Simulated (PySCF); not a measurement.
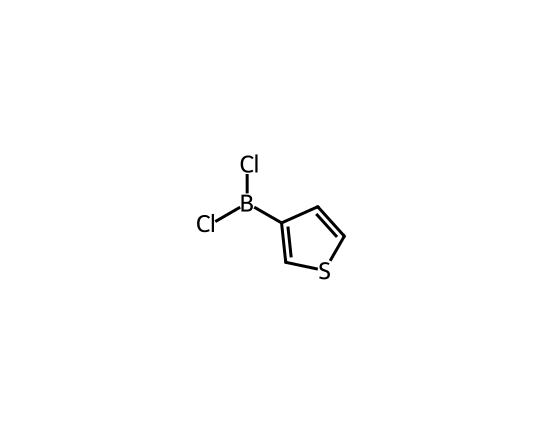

A structural formula.

**Write the SMILES.**

ClB(Cl)c1ccsc1

**Give the formula, hydrogens included.**

C4H3BCl2S.

More results for the same structure follow; atom numbers are the same in all pictures, views and colours differ. Computed geometry: PBE0-D3(BJ)/def2-SVP optimisation. No frequency run is at hand to confirm it as a minimum.

Polarisability

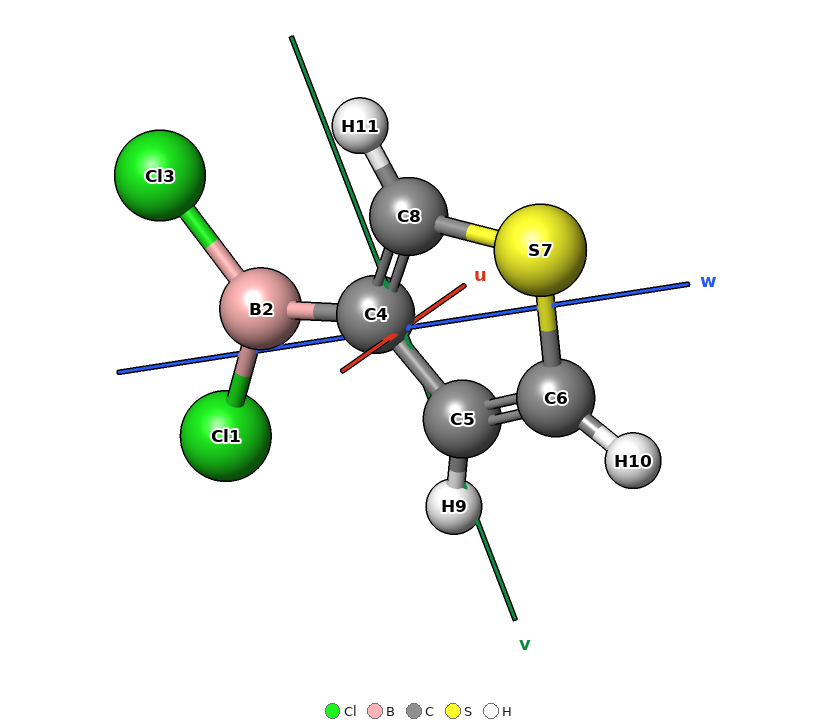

The lines u, v and w are the principal axes of the static dipole polarisability. No frequency run is at hand to confirm it as a minimum. Computed with CAM-B3LYP/def2-SVPD (PySCF 2.14.0).

**Along which axis is the molecule most polarisable, and along which least?**

Most along w (in the molecular plane, nearly parallel to the C5–C6 bond), least along u (normal to the molecular plane).

**Give the three principal values.**

u 65.8, v 109.2, w 140.4 bohr³; mean 105.1, anisotropy 65.0 bohr³.

Excitation

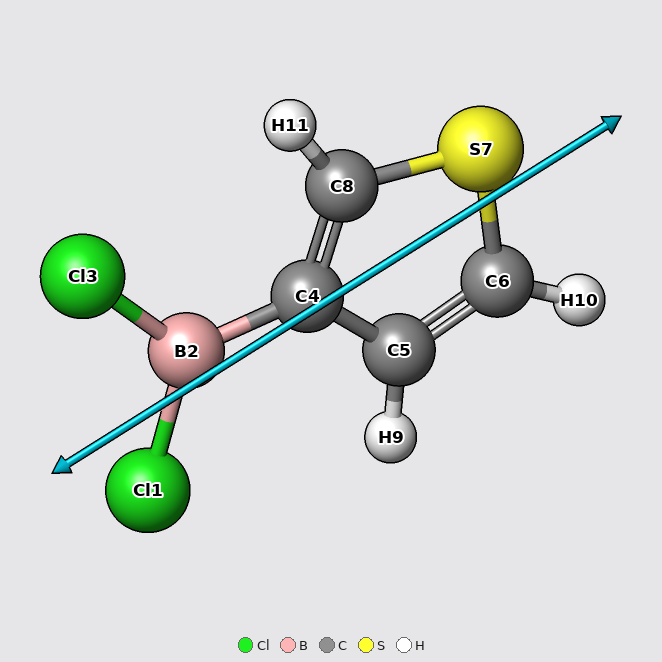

The double arrow shows the direction of the transition dipole to excited singlet state 2 (its length means nothing). No frequency run is at hand to confirm it as a minimum. Level of theory: TDDFT CAM-B3LYP/def2-SVPD, vertical, IEF-PCM chloroform (non-equilibrium linear response), core orbitals frozen in the response (PySCF 2.14.0).

**How is the transition polarised?**

In the molecular plane, nearly parallel to the C5–C6 bond.

**Give its energy, strength and character.**

5.08 eV (244 nm), oscillator strength 0.39, mainly HOMO−1 → LUMO (weight 0.95); transition dipole 4.52 D.

NMR shielding

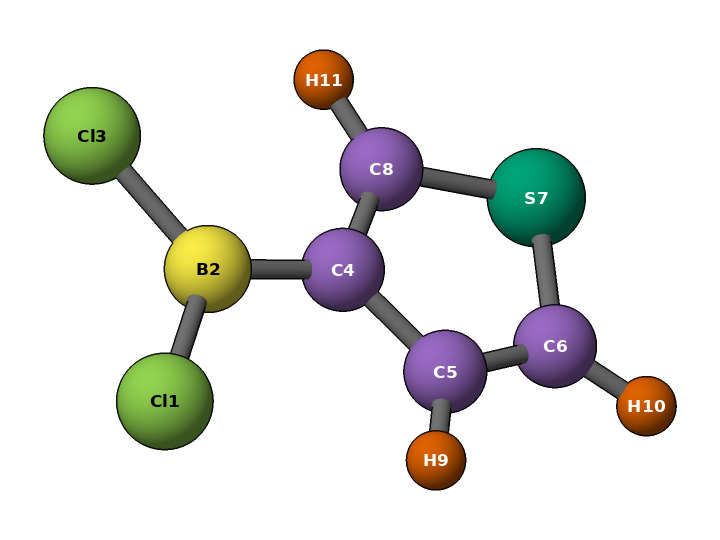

No frequency run is at hand to confirm it as a minimum. Properties computed with GIAO PBE0/pcSseg-1 NMR shielding, non-relativistic, IEF-PCM cyclohexane (PySCF 2.14.0). Principal shieldings σ11 ≤ σ22 ≤ σ33, span Ω = σ33 − σ11, skew κ = 3(σiso − σ22)/Ω.

**Which C atom has the most anisotropic shielding?**

C8, with a span of 208 ppm.

Give the shielding tensors of the C atoms.

| atom | σ11 | σ22 | σ33 | σiso | Ω | κ |
| --- | --- | --- | --- | --- | --- | --- |
| C4 | −34.0 | 11.8 | 145.0 | 41.0 | 179.0 | 0.49 |
| C5 | −43.4 | 33.7 | 145.5 | 45.3 | 188.9 | 0.18 |
| C6 | −37.6 | 50.2 | 137.1 | 49.9 | 174.7 | 0.00 |
| C8 | −67.7 | 17.1 | 140.2 | 29.9 | 207.9 | 0.18 |

Shieldings and span in ppm.

Quadrupole coupling

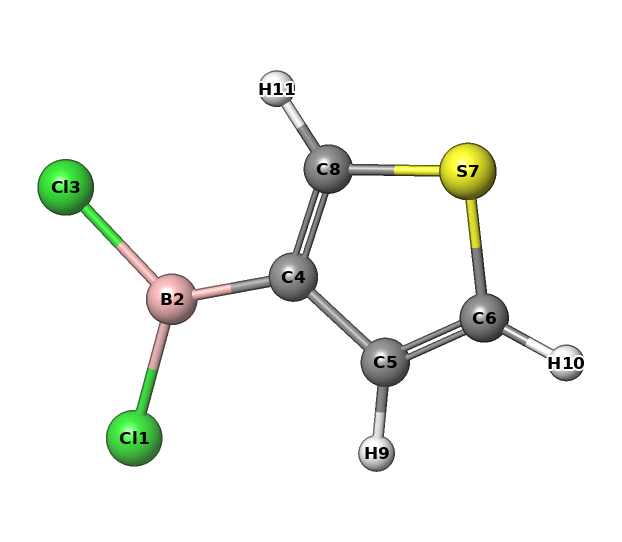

No frequency run is at hand to confirm it as a minimum. Electric field gradients from the ground-state density, PBE0/pcSseg-1 in chloroform (IEF-PCM) (PySCF 2.14.0), non-relativistic apart from any core potentials.

Give the largest field-gradient component, the quadrupole coupling constant and the asymmetry for 35Cl at Cl1 (Q = −81.7 mb), 11B at B2 (Q = 40.59 mb), 35Cl at Cl3 (Q = −81.7 mb), 33S at S7 (Q = −67.81 mb).

```csv
atom,V_zz (a.u.),e²qQ/h (MHz),η
Cl1,2.185,−41.9,0.55
B2,0.327,3.12,0.81
Cl3,2.213,−42.5,0.51
S7,1.722,−27.4,0.32
```

Wall time of the runs with 11 atoms in the input: PBE0/pcSseg-1 NMR shielding (2 runs), 38 to 43 s each; TDDFT CAM-B3LYP/def2-SVPD (2 runs), 71 to 85 s each; PBE0-D3(BJ)/def2-SVP geometry optimisation, 1.9 min. They ran on one thread of Arm Neoverse N1. Each time covers all that its run computed. The hosts were shared with other jobs, which can slow a run.
